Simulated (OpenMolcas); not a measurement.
# A workflow on H2S2 (SMILES SS)

Wanted: a single-point energy (HF/STO-3G), then a single-point energy (CASSCF(2,2)/STO-3G), then a single-point energy (CASPT2(2,2)/STO-3G), then the energy (SC-NEVPT2(2,2)/STO-3G), then a single-point energy (MRCI(2,2)/STO-3G) of H2S2. 

The results are computed with OpenMolcas 26.06.

1 further run of the same task is left out (for a known fault of the program).

## 1. The molecule

H2S2: 4 atoms, total charge 0, spin state singlet. As SMILES, `SS`. The shape is that of a PBE0-D4/def2-TZVP optimisation.

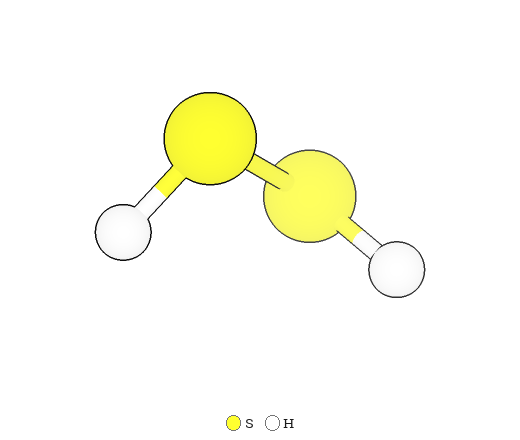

Viewed from a chosen angle; sulfur yellow, hydrogen white.

## 2. A single-point energy at HF/STO-3G (run 1)

The input, step1.input:

```
&gateway
baslib
$CurrDir
coord
4
bohr
S      1.48245235    -1.49139075     0.31499845
S      0.11379931     2.11944123     0.12729195
H     -0.42598206    -2.55602466     1.61926852
H     -1.17028849     1.92799308    -2.06159672
basis
STO-3G
group
NoSym
&seward
&scf
prorbitals
1 1
```

The basis set STO-3G is read from a file made from the Basis Set Exchange's data (not shown).

The run is started by

```
export MOLCAS_MEM=1860
pymolcas step1.input > step1.log
```

Output, cut to the lines that bear on the results:

```text
--- Start Module: gateway ---
[...]
--- Stop Module: gateway /rc=_RC_ALL_IS_WELL_ ---
--- Start Module: seward ---
[...]
      Basis functions           20
--- Stop Module: seward /rc=_RC_ALL_IS_WELL_ ---
--- Start Module: scf ---
[...]
       Convergence after   8 Iterations
[...]
::    Total SCF energy                               -787.4904672338
[...]
      Total spin, S                                     0.0000000000
[...]
      Total electronic charge=   34.000000
      Total            charge=   -0.000000
[...]
      Dipole Moment (debye):
      Origin of the operator (angstrom)=    0.3965    0.1560    0.1099
                   X= -1.0215E+00               Y= -4.0191E-01               Z= -2.8305E-01           Total=  1.1337E+00
      Quadrupole Moment (debye*angstrom):
[...]
--- Stop Module: scf /rc=_RC_ALL_IS_WELL_ ---
[...]
```

Wall time 1.7 s (1 thread of Arm Neoverse V1, shared host); peak memory 0.37 GiB.

## 3. The energy at CASSCF(2,2)/STO-3G (run 2)

The input, step2.inp:

```
>>> EXPORT MOLCAS_PRINT=2

&GATEWAY
 BasLib
 $CurrDir
 Coord
 4
 bohr
 S      1.48245235    -1.49139075     0.31499845
 S      0.11379931     2.11944123     0.12729195
 H     -0.42598206    -2.55602466     1.61926852
 H     -1.17028849     1.92799308    -2.06159672
 Basis
 STO-3G
 Group
 NoSym

&SEWARD

&RASSCF
 FileOrb
 $CurrDir/step1.ScfOrb
 Spin
 1
 Nactel
 2 0 0
 Inactive
 16
 Ras2
 2
 OrbListing
 Nothing
```

The basis set STO-3G is read from a file made from the Basis Set Exchange's data (not shown).

The run is started by

```
export MOLCAS_MEM=1860
pymolcas step2.inp > step2.log
```

Output, cut to the lines that bear on the results:

```text
--- Start Module: gateway ---
[...]
--- Stop Module: gateway /rc=_RC_ALL_IS_WELL_ ---
--- Start Module: seward ---
[...]
      Basis functions           20
--- Stop Module: seward /rc=_RC_ALL_IS_WELL_ ---
--- Start Module: rasscf ---
[...]
      Number of active orbitals                  2
[...]
      Spin quantum number                      0.0
[...]
      Active orbitals                            2
[...]
      Number of CSFs                             3
[...]
      Number of root(s) required                 1
[...]
      Convergence after 14 iterations
[...]
      printout of CI-coefficients larger than  0.05 for root  1
      energy=    -787.509027
      conf/sym  11     Coeff  Weight
             1  20   0.98960 0.97931
             3  02  -0.14384 0.02069
      Natural orbitals and occupation numbers for root  1
      sym 1:   1.958622   0.041378
      ************************************************************************************************************************
      *                                                    Final results                                                     *
[...]
::    RASSCF root number  1 Total energy:   -787.50902666
[...]
      Total electronic charge=   34.000000
      Total            charge=   -0.000000
[...]
      Dipole Moment (debye):
      Origin of the operator (angstrom)=    0.3965    0.1560    0.1099
                   X= -1.0189E+00               Y= -4.0089E-01               Z= -2.8233E-01           Total=  1.1308E+00
      Quadrupole Moment (debye*angstrom):
[...]
--- Stop Module: rasscf /rc=_RC_ALL_IS_WELL_ ---
[...]
```

Wall time 2 s (1 thread of Arm Neoverse V1, shared host); peak memory 0.37 GiB.

## 4. The energy at CASPT2(2,2)/STO-3G (run 3)

The input, step3.inp:

```
* H2S2 CASPT2

&GATEWAY
 BasLib=$CurrDir
 Coord
 4
 bohr
 S      1.48245235    -1.49139075     0.31499845
 S      0.11379931     2.11944123     0.12729195
 H     -0.42598206    -2.55602466     1.61926852
 H     -1.17028849     1.92799308    -2.06159672
 Basis=STO-3G
 Group=NoSym

&SEWARD

&RASSCF
 FileOrb=$CurrDir/step2.RasOrb
 Spin=1
 Nactel=2 0 0
 Inactive=16
 Ras2=2
 OrbListing=Nothing

&CASPT2
 Imaginary=0.1
 Frozen=10
```

The basis set STO-3G is read from a file made from the Basis Set Exchange's data (not shown).

The run is started by

```
export MOLCAS_MEM=1860
pymolcas step3.inp > step3.log
```

Output, cut to the lines that bear on the results:

```text
--- Start Module: gateway ---
[...]
--- Stop Module: gateway /rc=_RC_ALL_IS_WELL_ ---
[...]
      Basis functions           20
[...]
--- Start Module: rasscf ---
[...]
      Number of active orbitals                  2
[...]
      Spin quantum number                      0.0
[...]
      Active orbitals                            2
[...]
      Number of CSFs                             3
[...]
      Number of root(s) required                 1
[...]
      Convergence after  4 iterations
[...]
      printout of CI-coefficients larger than  0.05 for root  1
      energy=    -787.509027
      conf/sym  11     Coeff  Weight
             1  20   0.98960 0.97931
             3  02  -0.14384 0.02069
      Natural orbitals and occupation numbers for root  1
      sym 1:   1.958623   0.041377
      ************************************************************************************************************************
      *                                                    Final results                                                     *
[...]
::    RASSCF root number  1 Total energy:   -787.50902666
[...]
      Total electronic charge=   34.000000
      Total            charge=   -0.000000
[...]
      Dipole Moment (debye):
      Origin of the operator (angstrom)=    0.3965    0.1560    0.1099
                   X= -1.0189E+00               Y= -4.0089E-01               Z= -2.8233E-01           Total=  1.1308E+00
      Quadrupole Moment (debye*angstrom):
[...]
--- Stop Module: rasscf /rc=_RC_ALL_IS_WELL_ ---
--- Start Module: caspt2 ---
[...]
 ###    WARNING: User changed nr of frozen orbitals.                         ###
 ###############################################################################
[...]
      E2 (Variational):          -0.0343045859
      Total energy:            -787.5433312457
[...]
      Reference weight:           0.98286
[...]
::    CASPT2 Root  1     Total energy:   -787.54333125
[...]
--- Stop Module: caspt2 /rc=_RC_ALL_IS_WELL_ ---
[...]
```

It took 1.8 s on 1 thread of Arm Neoverse V1, shared host; peak memory 0.37 GiB.

## 5. A single-point energy at SC-NEVPT2(2,2)/STO-3G (run 4)

The input, step4.inp:

```
* H2S2 NEVPT2

&GATEWAY
 BasLib=$CurrDir
 Coord
 4
 bohr
 S      1.48245235    -1.49139075     0.31499845
 S      0.11379931     2.11944123     0.12729195
 H     -0.42598206    -2.55602466     1.61926852
 H     -1.17028849     1.92799308    -2.06159672
 Basis=STO-3G
 Group=NoSym

&SEWARD

&RASSCF
 FileOrb=$CurrDir/step2.RasOrb
 Spin=1
 Nactel=2 0 0
 Inactive=16
 Ras2=2
 OrbListing=Nothing

&CASPT2
 SC-NEVPT2
 Frozen=10
```

The basis set STO-3G is read from a file made from the Basis Set Exchange's data (not shown).

The run is started by

```
export MOLCAS_MEM=1860
pymolcas step4.inp > step4.log
```

Output, cut to the lines that bear on the results:

```text
--- Start Module: gateway ---
[...]
--- Stop Module: gateway /rc=_RC_ALL_IS_WELL_ ---
[...]
      Basis functions           20
[...]
--- Start Module: rasscf ---
[...]
      Number of active orbitals                  2
[...]
      Spin quantum number                      0.0
[...]
      Active orbitals                            2
[...]
      Number of CSFs                             3
[...]
      Number of root(s) required                 1
[...]
      Convergence after  4 iterations
[...]
      printout of CI-coefficients larger than  0.05 for root  1
      energy=    -787.509027
      conf/sym  11     Coeff  Weight
             1  20   0.98960 0.97931
             3  02  -0.14384 0.02069
      Natural orbitals and occupation numbers for root  1
      sym 1:   1.958623   0.041377
      ************************************************************************************************************************
      *                                                    Final results                                                     *
[...]
::    RASSCF root number  1 Total energy:   -787.50902666
[...]
      Total electronic charge=   34.000000
      Total            charge=   -0.000000
[...]
      Dipole Moment (debye):
      Origin of the operator (angstrom)=    0.3965    0.1560    0.1099
                   X= -1.0189E+00               Y= -4.0089E-01               Z= -2.8233E-01           Total=  1.1308E+00
      Quadrupole Moment (debye*angstrom):
[...]
--- Stop Module: rasscf /rc=_RC_ALL_IS_WELL_ ---
--- Start Module: caspt2 ---
[...]
 ###    WARNING: User changed nr of frozen orbitals.                         ###
 ###############################################################################
[...]
      E2 (Variational):          -0.0346570620
[...]
      E2 (Variational):          -0.0346446346
      Total energy:            -787.5436712945
[...]
      Reference weight:           0.98237
[...]
::    SC-NEVPT2 Root  1     Total energy:   -787.54367129
[...]
--- Stop Module: caspt2 /rc=_RC_ALL_IS_WELL_ ---
[...]
```

Wall time 1.9 s (1 thread of Arm Neoverse V1, shared host); peak memory 0.37 GiB.

## 6. The energy at MRCI(2,2)/STO-3G (run 5)

The input, step5.input:

```
* H2S2 MRCI
>>> EXPORT MOLCAS_PRINT=2

&gateway
 baslib=$CurrDir
 coord
 4
 bohr
 S      1.48245235    -1.49139075     0.31499845
 S      0.11379931     2.11944123     0.12729195
 H     -0.42598206    -2.55602466     1.61926852
 H     -1.17028849     1.92799308    -2.06159672
 basis=STO-3G
 group=NoSym

&seward

&rasscf
 fileorb=$CurrDir/step2.RasOrb
 spin=1
 nactel=2 0 0
 inactive=16
 ras2=2
 orblisting=Nothing

&motra
 lumorb
 frozen=10

&guga
 electrons=14
 spin=1
 inactive=6
 active=2
 ciall=1

&mrci
 sdci
```

The basis set STO-3G is read from a file made from the Basis Set Exchange's data (not shown).

The run is started by

```
export MOLCAS_MEM=1860
pymolcas step5.input > step5.log
```

Output, cut to the lines that bear on the results:

```text
--- Start Module: gateway ---
[...]
--- Stop Module: gateway /rc=_RC_ALL_IS_WELL_ ---
[...]
      Basis functions           20
[...]
      Number of active orbitals                  2
[...]
      Spin quantum number                      0.0
[...]
      Active orbitals                            2
[...]
      Number of CSFs                             3
[...]
      Number of root(s) required                 1
[...]
      Convergence after  4 iterations
[...]
      printout of CI-coefficients larger than  0.05 for root  1
      energy=    -787.509027
      conf/sym  11     Coeff  Weight
             1  20   0.98960 0.97931
             3  02  -0.14384 0.02069
      Natural orbitals and occupation numbers for root  1
      sym 1:   1.958623   0.041377
      ************************************************************************************************************************
      *                                                    Final results                                                     *
[...]
::    RASSCF root number  1 Total energy:   -787.50902666
[...]
      Dipole Moment (debye):
      Origin of the operator (angstrom)=    0.3965    0.1560    0.1099
                   X= -1.0189E+00               Y= -4.0089E-01               Z= -2.8233E-01           Total=  1.1308E+00
      Quadrupole Moment (debye*angstrom):
[...]
      *** WARNING: Default frozen orbitals is overwritten by user input.
      *** Default values:  10
[...]
--- Start Module: guga ---
[...]
--- Stop Module: guga /rc=_RC_ALL_IS_WELL_ ---
--- Start Module: mrci ---
[...]
       (But an ACPF correction will be computed)
       USE THE DEFAULT ACPF G-VALUE GFAC=  0.14285714285714285
[...]
                      CI ENERGY:  -787.55878057
[...]
                ACPF CORRECTION:    -0.00163026
[...]
      Total electronic charge=   34.000000
      Total            charge=   -0.000000
[...]
     ACPF CORRECTION:     -0.00163026
[...]
  CI State   1     Total energy:   -787.55878057     QDav:     -0.00191241     QACPF:     -0.00163026
[...]
--- Stop Module: mrci /rc=_RC_ALL_IS_WELL_ ---
[...]
```

It took 2.1 s on 1 thread of Arm Neoverse V1, shared host; peak memory 0.37 GiB.

## 7. Summary of results

| quantity | value |
| --- | --- |
| run 1, HF/STO-3G: total energy | -787.49047 Eh |
| run 1, HF/STO-3G: dipole moment | 1.13 D |
| run 1, HF/STO-3G: HOMO energy | -7.41 eV |
| run 1, HF/STO-3G: LUMO energy | 9.33 eV |
| run 1, HF/STO-3G: HOMO–LUMO gap | 16.74 eV |
| run 2, CASSCF(2,2)/STO-3G: total energy | -787.50903 Eh |
| run 2, CASSCF(2,2)/STO-3G: dipole moment (CASSCF density) | 1.13 D |
| run 3, CASPT2(2,2)/STO-3G: total energy | -787.54333 Eh |
| run 3, CASPT2(2,2)/STO-3G: dipole moment (CASSCF density) | 1.13 D |
| run 4, SC-NEVPT2(2,2)/STO-3G: total energy | -787.54367 Eh |
| run 4, SC-NEVPT2(2,2)/STO-3G: dipole moment (CASSCF density) | 1.13 D |
| run 5, MRCI(2,2)/STO-3G: total energy | -787.55878 Eh |
| run 5, MRCI(2,2)/STO-3G: dipole moment (CASSCF density) | 1.13 D |
